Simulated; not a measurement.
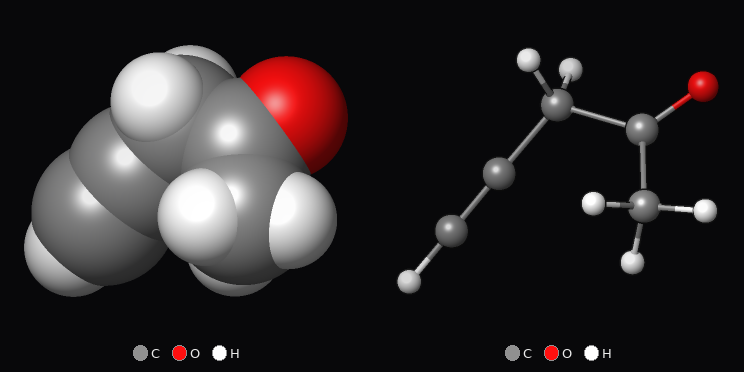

Two views of one molecule.

The geometry was computed by an optimisation with PBE0-D4/def2-TZVP.

Give the formula.

C₅H₆O, 12 atoms: 5 carbon, 6 hydrogen and 1 oxygen.

Name functional groups in it.

Among them: ketone, alkyne.

Does it have rings?

It has no ring.

Which point group does it belong to?

C1.

More results for the same structure follow; atom numbers are the same in all pictures, views and colours differ.

## Geometry

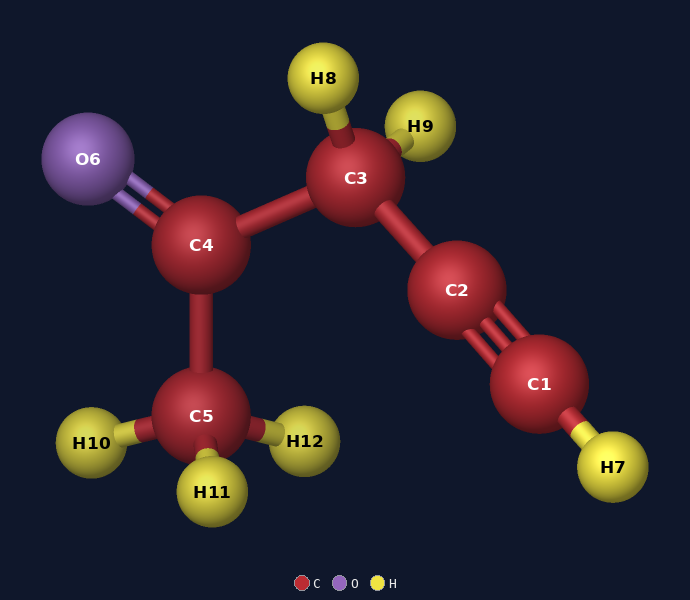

The atoms are numbered.

Which atoms are bonded, and how long are the bonds?

```tsv
bond	length (Å)	order
C1–C2	1.200	triple
C1–H7	1.064	single
C2–C3	1.449	single
C3–C4	1.531	single
C3–H8	1.092	single
C3–H9	1.098	single
C4–C5	1.497	single
C4–O6	1.203	double
C5–H10	1.088	single
C5–H11	1.093	single
C5–H12	1.093	single
```

## Vibrations

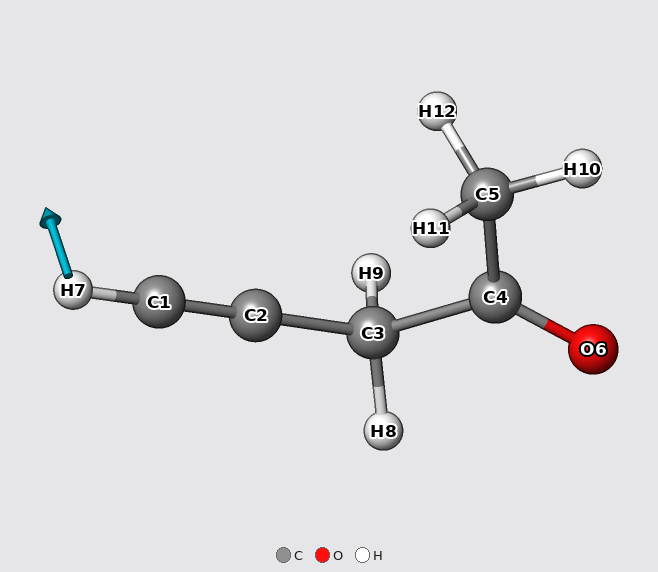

The arrows show one normal mode. Harmonic vibrations computed with RKS PBE0-D4/def2-TZVP at a stationary point of the same level.

At what wavenumber does it lie?

676 cm⁻¹; it is mode 9 of 30 counted from the lowest.

## Levels of theory compared

Program: an electronic-structure code.

At this fixed geometry, give HOMO energy (eV) at these levels: B97M-V/def2-TZVPP; BHLYP-D4/def2-TZVPP; HSE06 (plane-wave form)-D4/def2-TZVPP; PBE0-D4/def2-SVP; SPW92 (LDA)/def2-TZVPP; revPBE-D4/def2-TZVPP; ωB97M-V/def2-TZVPP; ωB97X-V/def2-TZVPP.

```
                                level  HOMO energy (eV)
                    B97M-V/def2-TZVPP             −6.23
                  BHLYP-D4/def2-TZVPP             −8.69
HSE06 (plane-wave form)-D4/def2-TZVPP             −6.91
                     PBE0-D4/def2-SVP             −7.18
               SPW92 (LDA)/def2-TZVPP             −5.98
                 revPBE-D4/def2-TZVPP             −5.75
                   ωB97M-V/def2-TZVPP             −9.64
                   ωB97X-V/def2-TZVPP             −9.70
```

## Dipole moment

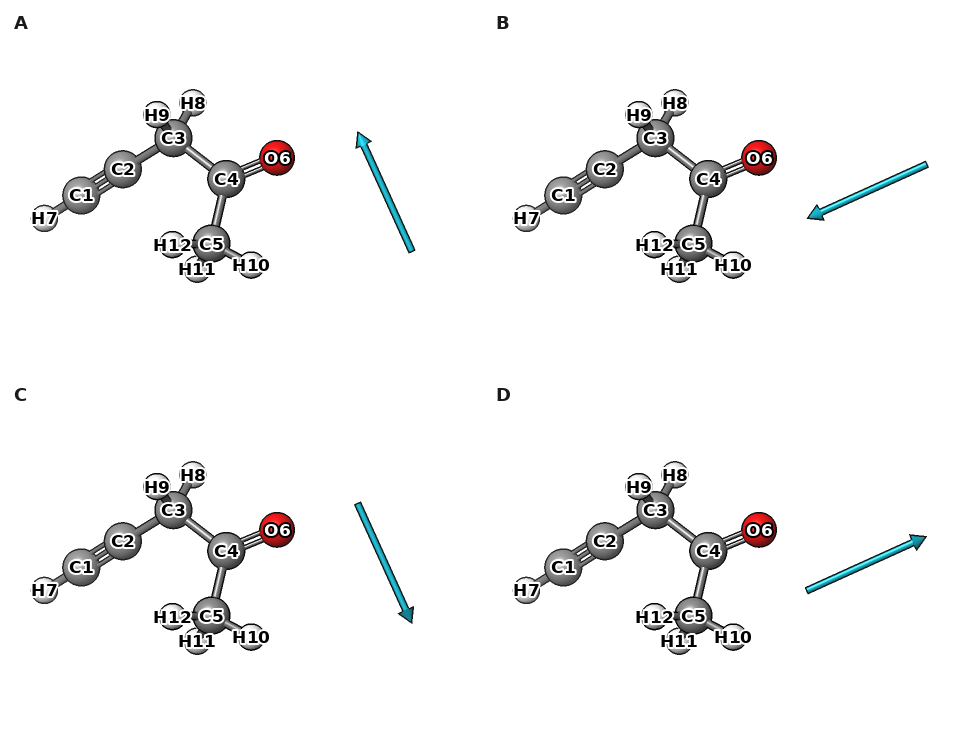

The same molecule four times, each with an arrow. Method: RKS B3LYP-D4/def2-TZVPP.

Which arrow points along the dipole moment, from the negative to the positive end?

B. The dipole moment is 2.44 D; it points from the side of O6 to the side of H7 (the outermost atoms at the two ends).

## Charges

The questions are on Mulliken charges. Level of theory: RKS ωB97M-V/def2-TZVPP.

Which atom carries the highest charge (most positive or least negative)?

H7 (0.24 e).

And the lowest?

C2 (−0.33 e).

Give the Mulliken charges atom by atom.

| atom | value (e) |
| --- | --- |
| C1 | 0.03 |
| C2 | −0.33 |
| C3 | −0.20 |
| C4 | 0.20 |
| C5 | −0.30 |
| O6 | −0.28 |
| H7 | 0.24 |
| H8 | 0.13 |
| H9 | 0.14 |
| H10 | 0.12 |
| H11 | 0.13 |
| H12 | 0.12 |

Mulliken values depend strongly on the basis set and can even reverse the polarity of a bond.

Run times: 11 timed runs behind this (inputs of 12 atoms) took 0.6 to 97 s of wall time each (median 2.8 s), on 4 threads of Intel Xeon 6975P-C. Of these: PBE0-D4/def2-SVP single point, 0.6 s; BHLYP-D4/def2-TZVPP single point, 1.8 s; B3LYP-D4/def2-TZVPP single point, 2.8 s; wB97X-V/def2-TZVPP single point, 3.8 s; wB97M-V/def2-TZVPP single point, 5.5 s; PBE0-D4/def2-TZVP vibrational analysis, 97 s. Launch command: `dft run in.yaml --threads 4 --pin off --events-out ev --progress --plain --max-ram 10444MiB`. Each time covers all that its run computed. The hosts were shared, so the times are rough. The program was a development build.
